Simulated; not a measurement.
**Frequency calculation, with input and output: C2F5**

- system: C2F5, multiplicity 2, SMILES F[C](F)C(F)(F)F
- method: HF/STO-3G, UHF

The geometry was optimised with HF/STO-3G. Figures and captions count atoms from 1; the log counts them from 0 in places.

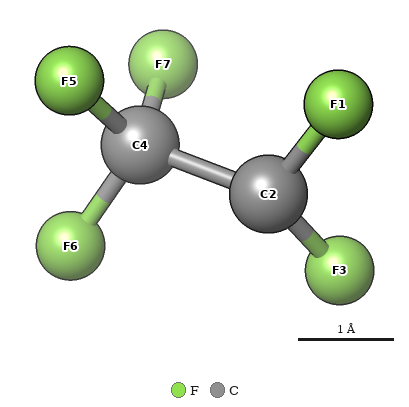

Figure 1. The input geometry (ball-and-stick view, seen at a tilt; atoms are numbered from 1 in the order of the input).

### The input
```yaml
crystal:
  periodic: [false, false, false]
  atoms:
    - {symbol: F, position_ang: [1.617877, -0.885707, 0.549225]}
    - {symbol: C, position_ang: [0.337667, -0.503706, 0.742294]}
    - {symbol: F, position_ang: [-0.468674, -1.540373, 1.054188]}
    - {symbol: C, position_ang: [-0.240032, 0.501363, -0.341843]}
    - {symbol: F, position_ang: [0.589297, 1.586663, -0.465255]}
    - {symbol: F, position_ang: [-1.484029, 0.936948, 0.037149]}
    - {symbol: F, position_ang: [-0.352096, -0.095198, -1.575748]}
basis:
  gaussian: {orbitals: STO-3G}
hamiltonian: {xc: hf}
magnetization: {spin_polarized: true, initial_magnetization: 1}
phonons: {temperatures: {t_min: 298.15, t_max: 298.15, t_step: 1}}
```

Run on 1 thread of Arm Neoverse V1, 112 GiB of memory available, shared host.

Run as:
```bash
dft run input.yaml --threads 1 --pin off --max-ram 3480MiB --events-out events.jsonl --progress --plain --runs-dir runs
```

### Output
```
Functional definition: HF
  name "HF"
  exchange = exact_x
  correlation = 0
545 factors; integrals over basis functions are off by at most 1.2e-5 eV
mean field evaluation 1: about -15364.6557 eV, gradient 3.4e1 eV
mean field evaluation 2: about -15364.9043 eV, gradient 3.5e1 eV
mean field evaluation 4: about -15373.4042 eV, gradient 2.7e0 eV
mean field evaluation 8: about -15373.5466 eV, gradient 1.4e-1 eV
mean field -15373.54706463 eV, -564.9674340607 hartree, gradient 1.6e-5 eV, S^2 0.757442; 0 other end points of the search recorded, 0 dependent functions left out
the calculation of the forces begins
reference -15373.54706463 eV, -564.9674340607 hartree; 29, 28 occupied and 6, 7 virtual orbitals, 545 factors
these checks for a lower state are left out or cut short: stability, starts, cluster_reference, orbital_swaps, neighbouring_geometries, increment
545 factors; integrals over basis functions are off by at most 1.2e-5 eV
mean field -15373.54690152 eV, -564.9674280665 hartree, gradient 1.2e-6 eV, S^2 0.757494; 0 other end points of the search recorded, 0 dependent functions left out
[... from here on the field's lines of each further geometry are left out, up to the last ...]
the calculation of the forces begins
reference -15373.54692623 eV, -564.9674289748 hartree; 29, 28 occupied and 6, 7 virtual orbitals, 545 factors
these checks for a lower state are left out or cut short: stability, starts, cluster_reference, orbital_swaps, neighbouring_geometries, increment
545 factors; integrals over basis functions are off by at most 1.2e-5 eV
mean field -15373.54692942 eV, -564.9674290917 hartree, gradient 1.3e-6 eV, S^2 0.757456; 0 other end points of the search recorded, 0 dependent functions left out
the calculation of the forces begins
reference -15373.54692942 eV, -564.9674290917 hartree; 29, 28 occupied and 6, 7 virtual orbitals, 545 factors
Total energy: -15373.54706463 eV, -564.9674340607 hartree
Atom 0 at     1.617877    -0.885707     0.549225 Å, force    -0.000135    -0.000027     0.000140 eV/Å
Atom 1 at     0.337667    -0.503706     0.742294 Å, force    -0.000064    -0.000487    -0.000449 eV/Å
Atom 2 at    -0.468674    -1.540373     1.054188 Å, force     0.000214     0.000148     0.000048 eV/Å
Atom 3 at    -0.240032     0.501363    -0.341843 Å, force    -0.000531     0.001582     0.000052 eV/Å
Atom 4 at     0.589297     1.586663    -0.465255 Å, force    -0.000251    -0.000149     0.000404 eV/Å
Atom 5 at    -1.484029     0.936948     0.037149 Å, force     0.000538    -0.000009     0.000257 eV/Å
Atom 6 at    -0.352096    -0.095198    -1.575748 Å, force     0.000229    -0.001058    -0.000453 eV/Å
Dipole moment:     0.021191    -0.006897     0.078630 e Å
Vibrations: 17.38 180.74 213.85 349.25 407.46 485.94 576.86 589.08 676.21 865.83 1267.36 1483.17 1503.36 1509.49 1589.13 cm⁻¹, zero-point energy 0.726245 eV
```

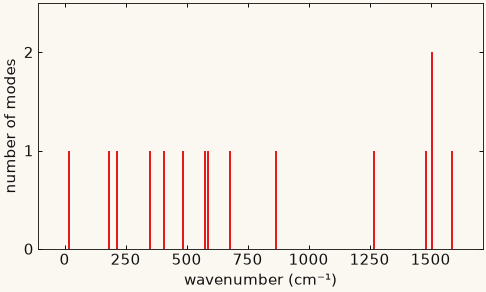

Figure 2. Harmonic vibrational wavenumbers from the force constants; neighbouring modes closer than 7 cm⁻¹ are counted in one stick. 15 modes from 17 to 1589 cm⁻¹, none imaginary.

### Summary

| quantity | value |
| --- | --- |
| outcome | converged |
| total energy | −564.967434 hartree |
| basis functions | 35 |
| largest force | 0.002 eV/Å |
| ⟨S²⟩ | 0.757 |
| zero-point energy | 0.026689 hartree |
| dipole moment | 0.39 D |
| wavenumbers, lowest and highest | 17 and 1589 cm⁻¹ |
| wall time | 33 s |
| peak memory | 0.098 GiB |
